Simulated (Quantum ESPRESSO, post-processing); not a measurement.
# GaN/Ga(1-x)Al(x)N (10-10) interfaces, on the lattice of GaN, stepped through the share x of Al, part 5 of 10

Aim: how the results for GaN/Ga(1-x)Al(x)N (10-10) interfaces, on the lattice of GaN change with the share x of Al.

Quantum ESPRESSO 7.5; plane-wave DFT, LDA, GBRV ultrasoft pseudopotentials.

So far. Step 2 (Relaxing cell and ions of the reference):  The last row is no step: it is a fresh SCF in the final cell with a new plane-wave basis, +2 meV from the row before. Step 5 (Relaxing cell and ions, 0.25):  The last row is no step: it is a fresh SCF in the final cell with a new plane-wave basis, +3 meV from the row before.

## (8) Self-consistent run, 0.25

The self-consistent run of this member.

System of this step: GaN/Ga(1-x)Al(x)N (10-10) superlattice, x = 1/4. The cell holds 32 atoms: 14 Ga, 16 N and 2 Al. Its edges and angles: a = 3.154 Å, b = 5.142 Å, c = 21.744 Å, α = 90.0°, β = 90.0°, γ = 90.0°. The structure's axis is c.

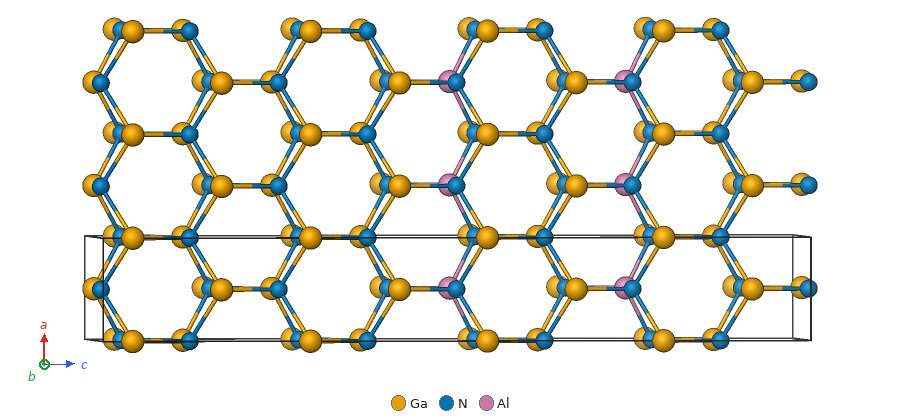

The cell of this step (gallium orange, nitrogen blue, aluminium pink). 3×1×1 cells are drawn. Some periodic images of atoms are drawn too.

m0.scf.in reads:

```
&control
  prefix = 'm0.scf'
  outdir = './out'
  pseudo_dir = './pseudo'
  calculation = 'scf'
  tprnfor = .true.
/
&system
  ibrav = 0
  nat = 32
  ntyp = 3
  ecutwfc = 40
  ecutrho = 200
  occupations = 'smearing'
  smearing = 'fd'
  degauss = 0.002
/
&electrons
  conv_thr = 1e-08
  mixing_beta = 0.4
  electron_maxstep = 160
  mixing_mode = 'TF'
  mixing_ndim = 12
/
ATOMIC_SPECIES
  Ga  69.7230  ga_lda_v1.4.uspp.F.UPF
  N   14.0070  n_lda_v1.2.uspp.F.UPF
  Al  26.9815  al_lda_v1.uspp.F.UPF
CELL_PARAMETERS angstrom
  3.15391494600000 0.00000000000000 0.00000000000000
  0.00000000000000 5.14194925300000 0.00000002900000
  0.00000000000000 0.00000000000000 21.74447380800000
ATOMIC_POSITIONS crystal
  Ga  0.500000000000 0.500307347800 0.000000000000
  N   0.500000000000 0.876692535000 0.000000041301
  Ga  0.000000000000 0.000307532300 0.041870352410
  N   0.000000000000 0.376692647100 0.041870133118
  Ga  0.000000000000 0.500307498000 0.125611312449
  N   0.000000000000 0.876692616000 0.125611549528
  Ga  0.500000000000 0.000307346400 0.167481690484
  N   0.500000000000 0.376692477400 0.167481630492
  Ga  0.500000000000 0.500307347800 0.251222944654
  N   0.500000000000 0.876692535000 0.251222985955
  Ga  0.000000000000 0.000307532300 0.293093297065
  N   0.000000000000 0.376692647100 0.293093077772
  Ga  0.000000000000 0.500307498000 0.376834257103
  N   0.000000000000 0.876692616000 0.376834494182
  Ga  0.500000000000 0.000307346400 0.418704635138
  N   0.500000000000 0.376692477400 0.418704575146
  Al  0.500000000000 0.499625401400 0.502445889308
  N   0.500000000000 0.867908939300 0.502515507353
  Ga  0.000000000000 0.001161310600 0.543089786815
  N   0.000000000000 0.381048342000 0.541769912960
  Ga  0.000000000000 0.500306753600 0.626584539883
  N   0.000000000000 0.878200440900 0.626636763088
  Ga  0.500000000000 0.000930747200 0.668317535176
  N   0.500000000000 0.378818065100 0.669481604091
  Al  0.500000000000 0.499625401400 0.751222944654
  N   0.500000000000 0.867908939300 0.751292562699
  Ga  0.000000000000 0.001161310600 0.791866842161
  N   0.000000000000 0.381048342000 0.790546968306
  Ga  0.000000000000 0.500306753600 0.875361595229
  N   0.000000000000 0.878200440900 0.875413818434
  Ga  0.500000000000 0.000930747200 0.917094590522
  N   0.500000000000 0.378818065100 0.918258659437
K_POINTS automatic
  6 5 1 0 0 0
```

Started as:

```sh
$ OMP_NUM_THREADS=1 mpirun -n 4 pw.x -nk 2 -in m0.scf.in > m0.scf.out
```

Output:

```text
[banner, memory and clock lines left out]
Program PWSCF v.7.5 starts

          URL

     Message from routine setup:
     using ibrav=0 with symmetry is DISCOURAGED, use correct ibrav instead

     bravais-lattice index     =            0
     lattice parameter (alat)  =       5.9600  a.u.
     unit-cell volume          =    2379.7058 (a.u.)^3
     number of atoms/cell      =           32
     number of atomic types    =            3
     number of electrons       =       352.00
     number of Kohn-Sham states=          211
     kinetic-energy cutoff     =      40.0000  Ry
     charge density cutoff     =     200.0000  Ry
     scf convergence threshold =      1.0E-08
     mixing beta               =       0.4000
     number of iterations used =           12  TF        mixing
     Exchange-correlation= SLA  PZ   NOGX NOGC
                           (   1   1   0   0   0   0   0)

     celldm(1)=   5.960035  celldm(2)=   0.000000  celldm(3)=   0.000000
     celldm(4)=   0.000000  celldm(5)=   0.000000  celldm(6)=   0.000000

     crystal axes: (cart. coord. in units of alat)
               a(1) = (   1.000000   0.000000   0.000000 )
               a(2) = (   0.000000   1.630339   0.000000 )
               a(3) = (   0.000000   0.000000   6.894439 )

     reciprocal axes: (cart. coord. in units 2 pi/alat)
               b(1) = (  1.000000  0.000000  0.000000 )
               b(2) = (  0.000000  0.613370  0.000000 )
               b(3) = (  0.000000 -0.000000  0.145044 )

     PseudoPot. # 1 for Ga read from file:
     ./pseudo/ga_lda_v1.4.uspp.F.UPF
     Pseudo is Ultrasoft + core correction, Zval = 19.0
     Generated by new atomic code, or converted to UPF format
     Using radial grid of  871 points,  6 beta functions with:
                l(1) =   0
                l(2) =   0
                l(3) =   1
                l(4) =   1
                l(5) =   2
                l(6) =   2
     Q(r) pseudized with  8 coefficients,  rinner =    1.250   1.250   1.250
                                                       1.250   1.250

     PseudoPot. # 2 for N  read from file:
     ./pseudo/n_lda_v1.2.uspp.F.UPF
     Pseudo is Ultrasoft + core correction, Zval =  5.0
     Generated by new atomic code, or converted to UPF format
     Using radial grid of  729 points,  4 beta functions with:
                l(1) =   0
                l(2) =   0
                l(3) =   1
                l(4) =   1
     Q(r) pseudized with  8 coefficients,  rinner =    0.900   0.900   0.900

     PseudoPot. # 3 for Al read from file:
     ./pseudo/al_lda_v1.uspp.F.UPF
     Pseudo is Ultrasoft + core correction, Zval =  3.0
     Generated by new atomic code, or converted to UPF format
     Using radial grid of  893 points,  3 beta functions with:
                l(1) =   0
                l(2) =   1
                l(3) =   2
     Q(r) pseudized with  8 coefficients,  rinner =    0.900   0.900   0.900
                                                       0.900   0.900

     atomic species   valence    mass     pseudopotential
     Ga               19.00    69.72300     Ga( 1.00)
     N                 5.00    14.00700     N ( 1.00)
     Al                3.00    26.98150     Al( 1.00)

      2 Sym. Ops. (no inversion) found

   Cartesian axes

     site n.     atom                  positions (alat units)
         1        Ga     tau(   1) = (   0.5000000   0.8156704   0.0000000  )
         2        N      tau(   2) = (   0.5000000   1.4293057   0.0000003  )
         3        Ga     tau(   3) = (   0.0000000   0.0005014   0.2886726  )
         4        N      tau(   4) = (   0.0000000   0.6141366   0.2886711  )
         5        Ga     tau(   5) = (   0.0000000   0.8156706   0.8660195  )
         6        N      tau(   6) = (   0.0000000   1.4293058   0.8660212  )
         7        Ga     tau(   7) = (   0.5000000   0.0005011   1.1546923  )
         8        N      tau(   8) = (   0.5000000   0.6141363   1.1546919  )
         9        Ga     tau(   9) = (   0.5000000   0.8156704   1.7320412  )
        10        N      tau(  10) = (   0.5000000   1.4293057   1.7320415  )
        11        Ga     tau(  11) = (   0.0000000   0.0005014   2.0207138  )
        12        N      tau(  12) = (   0.0000000   0.6141366   2.0207123  )
        13        Ga     tau(  13) = (   0.0000000   0.8156706   2.5980608  )
        14        N      tau(  14) = (   0.0000000   1.4293058   2.5980624  )
        15        Ga     tau(  15) = (   0.5000000   0.0005011   2.8867335  )
        16        N      tau(  16) = (   0.5000000   0.6141363   2.8867331  )
        17        Al     tau(  17) = (   0.5000000   0.8145586   3.4640825  )
        18        N      tau(  18) = (   0.5000000   1.4149854   3.4645625  )
        19        Ga     tau(  19) = (   0.0000000   0.0018933   3.7442993  )
        20        N      tau(  20) = (   0.0000000   0.6212378   3.7351996  )
        21        Ga     tau(  21) = (   0.0000000   0.8156694   4.3199488  )
        22        N      tau(  22) = (   0.0000000   1.4317641   4.3203089  )
        23        Ga     tau(  23) = (   0.5000000   0.0015174   4.6076744  )
        24        N      tau(  24) = (   0.5000000   0.6176017   4.6157000  )
        25        Al     tau(  25) = (   0.5000000   0.8145586   5.1792607  )
        26        N      tau(  26) = (   0.5000000   1.4149854   5.1797407  )
        27        Ga     tau(  27) = (   0.0000000   0.0018933   5.4594775  )
        28        N      tau(  28) = (   0.0000000   0.6212378   5.4503778  )
        29        Ga     tau(  29) = (   0.0000000   0.8156694   6.0351270  )
        30        N      tau(  30) = (   0.0000000   1.4317641   6.0354871  )
        31        Ga     tau(  31) = (   0.5000000   0.0015174   6.3228526  )
        32        N      tau(  32) = (   0.5000000   0.6176017   6.3308782  )

     number of k points=    12  Fermi-Dirac smearing, width (Ry)=  0.0020
                       cart. coord. in units 2pi/alat
        k(    1) = (   0.0000000   0.0000000   0.0000000), wk =   0.0666667
        k(    2) = (   0.0000000   0.1226739   0.0000000), wk =   0.1333333
        k(    3) = (   0.0000000   0.2453478   0.0000000), wk =   0.1333333
        k(    4) = (   0.1666667   0.0000000   0.0000000), wk =   0.1333333
        k(    5) = (   0.1666667   0.1226739   0.0000000), wk =   0.2666667
        k(    6) = (   0.1666667   0.2453478   0.0000000), wk =   0.2666667
        k(    7) = (   0.3333333   0.0000000   0.0000000), wk =   0.1333333
        k(    8) = (   0.3333333   0.1226739   0.0000000), wk =   0.2666667
[...]
5.0419   5.1999   5.2328   5.3157   5.3414   5.3427   5.5659   5.5913
     6.0964   6.1105   6.1762   6.2312   6.2637   6.3079   6.3261   6.3781
     6.4827   6.6871   7.1192   7.1206   7.1658   7.1794   7.7644   7.7662
     8.1360   8.1960   8.2596   8.3257   8.3756   8.4040   8.4064   8.4157
     8.5691   8.5764   8.9658   8.9760   8.9909   8.9976   9.5019   9.5525
    15.4624  15.6234  15.9163  15.9963  15.9988  16.1698  16.2029  16.2846
    16.3046  16.3671  16.4861  16.5504  16.5829  16.5860  16.6517  16.7536
    16.9108  16.9267  17.1394  17.3690  17.3785  17.6031  18.3211  18.3459
    18.5437  18.8630  19.0557  19.1108  19.2404  19.2735  19.3679  19.7167
    20.1935  20.2485  20.4705

          k =-0.5000 0.1227 0.0000 ( 10202 PWs)   bands (ev):

   -81.8629 -81.8613 -81.8607 -81.8586 -81.8584 -81.8562 -81.8232 -81.8207
   -81.8200 -81.8025 -81.8003 -81.8003 -81.7955 -81.7915 -81.7914 -81.7570
   -81.7535 -81.7528 -81.7246 -81.7212 -81.7186 -81.7008 -81.7007 -81.7002
   -81.6822 -81.6818 -81.6815 -81.6814 -81.6809 -81.6808 -81.6807 -81.6801
   -81.6796 -81.6791 -81.6789 -81.6782 -81.6765 -81.6758 -81.6750 -81.6727
   -81.6718 -81.6713  -4.5937  -4.5140  -4.5044  -4.4652  -4.4568  -4.4551
    -4.4071  -4.3849  -4.3195  -4.3170  -4.3127  -4.2878  -4.1904  -4.0939
    -3.9197  -3.9013  -2.9286  -2.9270  -2.9207  -2.9011  -2.8897  -2.8815
    -2.8757  -2.8510  -2.8354  -2.8237  -2.8202  -2.8152  -2.8115  -2.8070
    -2.7984  -2.7908  -2.7887  -2.7787  -2.7692  -2.7519  -2.7470  -2.7368
    -2.7345  -2.7206  -2.7180  -2.7147  -2.7106  -2.7090  -2.6971  -2.6957
    -2.6878  -2.6670  -2.6588  -2.6556  -2.6449  -2.6410  -2.6327  -2.6311
    -2.6251  -2.6246  -2.6141  -2.5954  -2.5943  -2.5724  -2.5675  -2.5575
    -2.5549  -2.5320  -2.5278  -2.5173  -2.5136  -2.5110  -2.4873  -2.4864
    -1.8865  -1.8338  -1.6139  -1.4744  -1.4376  -1.4004  -1.3023  -1.3008
    -1.0147  -0.9846  -0.9111  -0.8890  -0.7013  -0.6742  -0.5719  -0.5625
     3.6281   3.7369   3.9027   3.9416   4.0406   4.0923   4.3880   4.5524
     4.6132   4.8151   4.8719   4.9356   5.0720   5.1209   5.2522   5.4188
     6.3805   6.4929   6.6487   6.6787   6.7150   6.7475   6.8666   6.8999
     7.0393   7.0746   7.4091   7.4123   7.4319   7.4357   7.9056   7.9122
     8.0515   8.0758   8.5263   8.5335   8.6033   8.6414   8.6622   8.6667
     8.8370   8.8376   8.8829   8.9054   8.9525   8.9660   9.3065   9.3508
    15.0007  15.0749  15.5019  15.5205  15.5304  15.6142  15.6357  15.8209
    16.3206  16.3240  16.6154  16.6277  16.6558  16.7294  16.8936  17.0434
    17.5436  17.7433  17.7940  17.8449  17.8663  17.9838  18.3739  18.3813
    18.4924  18.6051  18.7324  18.7335  18.7655  18.7706  19.1461  19.4175
    19.9526  19.9865  20.1470

          k =-0.5000 0.2453 0.0000 ( 10224 PWs)   bands (ev):

   -81.8629 -81.8614 -81.8608 -81.8586 -81.8584 -81.8563 -81.8232 -81.8207
   -81.8201 -81.8025 -81.8004 -81.8003 -81.7955 -81.7916 -81.7915 -81.7570
   -81.7535 -81.7528 -81.7246 -81.7212 -81.7186 -81.7009 -81.7008 -81.7003
   -81.6823 -81.6819 -81.6816 -81.6814 -81.6810 -81.6809 -81.6807 -81.6801
   -81.6798 -81.6790 -81.6790 -81.6782 -81.6766 -81.6758 -81.6750 -81.6728
   -81.6718 -81.6713  -4.5289  -4.4756  -4.4645  -4.4078  -4.3890  -4.3821
    -4.3778  -4.3300  -4.3278  -4.3238  -4.3189  -4.2376  -4.2134  -4.1016
    -3.8708  -3.8531  -2.9480  -2.9302  -2.9242  -2.9125  -2.8629  -2.8601
    -2.8531  -2.8471  -2.8440  -2.8346  -2.8305  -2.8188  -2.8155  -2.8062
    -2.8029  -2.7933  -2.7918  -2.7837  -2.7784  -2.7672  -2.7621  -2.7601
    -2.7523  -2.7449  -2.7394  -2.7340  -2.7338  -2.7117  -2.6964  -2.6908
    -2.6899  -2.6765  -2.6711  -2.6711  -2.6606  -2.6423  -2.6361  -2.6252
    -2.6140  -2.6076  -2.6054  -2.6013  -2.5888  -2.5773  -2.5643  -2.5611
    -2.5517  -2.5307  -2.5267  -2.5190  -2.5108  -2.5070  -2.5006  -2.5001
    -1.8183  -1.7997  -1.4459  -1.3266  -1.2536  -1.1987  -1.1753  -1.1580
    -1.1569  -1.1204  -1.0907  -1.0695  -0.9530  -0.9044  -0.8769  -0.8749
     3.5319   3.6529   3.8337   3.8831   3.9230   3.9387   3.9756   4.1565
     4.2280   4.2642   4.3102   4.3254   4.5213   4.6393   4.7250   5.0959
     6.7054   6.7545   7.3339   7.3353   7.3799   7.3944   7.3970   7.4247
     7.9563   8.0200   8.0240   8.0467   8.1044   8.1089   8.2702   8.3130
     8.3152   8.3386   8.3696   8.3962   8.4056   8.4167   8.8140   8.8429
     8.8491   8.8918   8.9968   9.0442   9.0617   9.0939   9.1426   9.1610
    14.6096  14.7266  15.2549  15.2675  15.2755  15.3477  15.4218  15.5170
    16.0211  16.0576  16.0857  16.1549  16.3420  16.4554  16.4930  16.6177
    17.7269  18.1303  18.1975  18.2747  18.3061  18.4054  18.4821  18.4968
    18.5610  18.7012  18.7294  18.8249  18.8663  18.8868  19.1843  19.3906
    19.5056  19.5793  19.7045

     the Fermi energy is    11.3619 ev

!    total energy              =   -6147.03629775 Ry
     estimated scf accuracy    <          5.7E-09 Ry
     smearing contrib. (-TS)   =      -0.00000000 Ry
     internal energy E=F+TS    =   -6147.03629775 Ry

     The total energy is F=E-TS. E is the sum of the following terms:
     one-electron contribution =   -5335.55605062 Ry
     hartree contribution      =    2853.34520344 Ry
     xc contribution           =    -765.08573700 Ry
     ewald contribution        =   -2899.73971357 Ry

     convergence has been achieved in  31 iterations

     Forces acting on atoms (cartesian axes, Ry/au):

     atom    1 type  1   force =     0.00000000    0.00595299    0.02165987
     atom    2 type  2   force =     0.00000000   -0.00081066    0.00682202
     atom    3 type  1   force =     0.00000000    0.00063995    0.00247043
     atom    4 type  2   force =     0.00000000    0.00038480    0.00171092
     atom    5 type  1   force =     0.00000000   -0.00046497    0.00003397
     atom    6 type  2   force =     0.00000000   -0.00001795   -0.00048565
     atom    7 type  1   force =     0.00000000    0.00025571    0.00027368
     atom    8 type  2   force =     0.00000000    0.00002814   -0.00001576
     atom    9 type  1   force =     0.00000000   -0.00034908    0.00027846
     atom   10 type  2   force =     0.00000000    0.00002710    0.00004335
     atom   11 type  1   force =     0.00000000    0.00060988   -0.00012281
     atom   12 type  2   force =     0.00000000    0.00044177   -0.00047260
     atom   13 type  1   force =     0.00000000   -0.00175812   -0.00021053
     atom   14 type  2   force =     0.00000000    0.00043752    0.00010617
     atom   15 type  1   force =     0.00000000   -0.00221550   -0.00008292
     atom   16 type  2   force =     0.00000000    0.00741165    0.02777858
     atom   17 type  3   force =     0.00000000   -0.00508686   -0.01818715
     atom   18 type  2   force =     0.00000000    0.00065182   -0.00586350
     atom   19 type  1   force =     0.00000000   -0.00080759   -0.00195930
     atom   20 type  2   force =     0.00000000   -0.00026053   -0.00133702
     atom   21 type  1   force =     0.00000000    0.00075557   -0.00006958
     atom   22 type  2   force =     0.00000000    0.00006085    0.00060711
     atom   23 type  1   force =     0.00000000   -0.00015146   -0.00021796
     atom   24 type  2   force =     0.00000000    0.00021370   -0.00026643
     atom   25 type  3   force =     0.00000000   -0.00011497   -0.00030408
     atom   26 type  2   force =     0.00000000   -0.00020539   -0.00001880
     atom   27 type  1   force =     0.00000000   -0.00070086    0.00032464
     atom   28 type  2   force =     0.00000000   -0.00043502    0.00053291
     atom   29 type  1   force =     0.00000000    0.00205784   -0.00066969
     atom   30 type  2   force =     0.00000000   -0.00048151    0.00018645
     atom   31 type  1   force =     0.00000000    0.00249322   -0.00104322
     atom   32 type  2   force =     0.00000000   -0.00856203   -0.03150154

     Total force =     0.053627     Total SCF correction =     0.000651

     XML data file, charge density, pseudopotentials, collected wavefunctions

                                        0.00s GPU  (    1194 calls)
```

Elapsed: 13 min, on 4 MPI ranks of Arm Neoverse V1, shared host; peak memory 1.4 GiB; 53 min of CPU time.

This step gave:

- free energy: -83634.6895 eV
- Fermi energy: 11.36 eV

## (9) Potential by pp.x, 0.25

m0.pot.in reads:

```
&inputpp
  prefix = 'm0.scf'
  outdir = './out'
  filplot = 'm0.pot.dat'
  plot_num = 11
/
```

Started as:

```sh
$ OMP_NUM_THREADS=1 mpirun -n 4 pp.x -in m0.pot.in > m0.pot.out
```

Output:

```text
[banner, memory and clock lines left out]
Program POST-PROC v.7.5 starts

          URL

     ./out/m0.scf.save/

     IMPORTANT: XC functional enforced from input :
     Exchange-correlation= PZ
                           (   1   1   0   0   0   0   0)
     Any further DFT definition will be discarded
     Please, verify this is what you really want

     Check: negative core charge=   -0.000002

     Calling punch_plot, plot_num =  11
     Writing data to file  m0.pot.dat
     Message from routine chdens:
     namelist plot not found or invalid, exiting
```

The job ended after 1.1 s (4 MPI ranks; peak memory 0.13 GiB).

The potential energy, planar mean oscillates, so the rows of the table below give means over windows of 1.36 Å about each position, cut where the curve ends. Its first 14 maxima inside the range that stand out by 2 % of the span (Å: eV): 0.5: -10.5, 1.8: 0.319, 3.2: -10.4, 4.5: 0.313, 5.9: -10.4, 7.2: 0.300, 8.6: -10.5, 10.0: 0.177, 11.3: -10.6, 12.7: 0.144, 14.0: -10.5, 15.4: 0.0249, 16.8: -10.6, 18.1: 0.156. Its first 14 minima: 0.8: -11.4, 2.8: -11.4, 3.5: -11.4, 5.5: -11.4, 6.2: -11.4, 8.3: -11.4, 9.1: -11.4, 11.0: -11.1, 11.7: -11.8, 13.7: -11.5, 14.5: -11.4, 16.4: -11.2, 17.1: -11.8, 19.1: -11.5.

Electrostatic potential energy of an electron; zero at the Fermi level. The potential energy, planar mean by z; means over each step:

```
z (Å)  potential energy, planar mean (eV)
 0.68                               -10.1
 2.04                               -3.50
 3.40                               -10.1
 4.76                               -3.44
 6.12                               -10.2
 7.48                               -3.38
 8.84                               -10.2
10.20                               -3.19
11.56                               -10.2
12.92                               -3.58
14.28                               -10.3
15.64                               -3.50
17.00                               -10.1
18.36                               -3.74
19.72                               -10.1
21.08                               -3.10
```

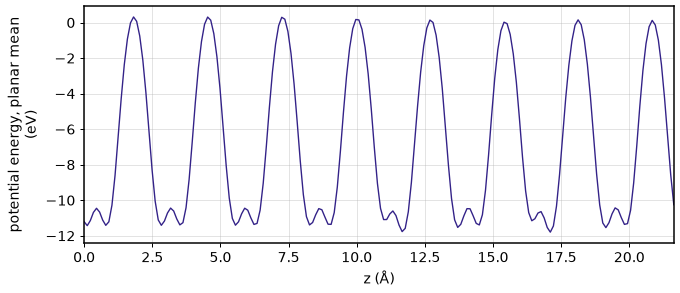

Potential energy, planar mean, plotted against z.

## (10) The line-up

Bulk edges are hung on the mean potential of each side.

Read from the output:

```
mean potential in the stack, first crystal                       : 4.557 eV
valence top over the bulk's mean potential, first crystal        : 6.085 eV
conduction bottom over the bulk's mean potential, first crystal  : 8.208 eV
slope of the running mean in the stack, first crystal            : 0.001728 eV/Å
period along the stack, first crystal                            : 5.463 Å
mean potential in the stack, second crystal                      : 4.479 eV
valence top over the bulk's mean potential, second crystal       : 5.898 eV
conduction bottom over the bulk's mean potential, second crystal : 8.411 eV
slope of the running mean in the stack, second crystal           : -0.001910 eV/Å
period along the stack, second crystal                           : 5.410 Å
```

(Continued in part 6 of 10.)

[Logs are printed without paths, hosts, clocks, repeated set-up lines and the standing remarks that a program may print on its own settings, such as how far it seeks lower states.]

[Hosts, paths, dates, database ids (printed as entryN), source tags and the programs' standing remarks are cut or masked in the printed files.]

[Maps of the electrostatic potential energy from the unnamed code leave out the sawtooth potential of an applied field or a dipole correction, so their vacuum need not be flat; planar profiles and work functions include it.]
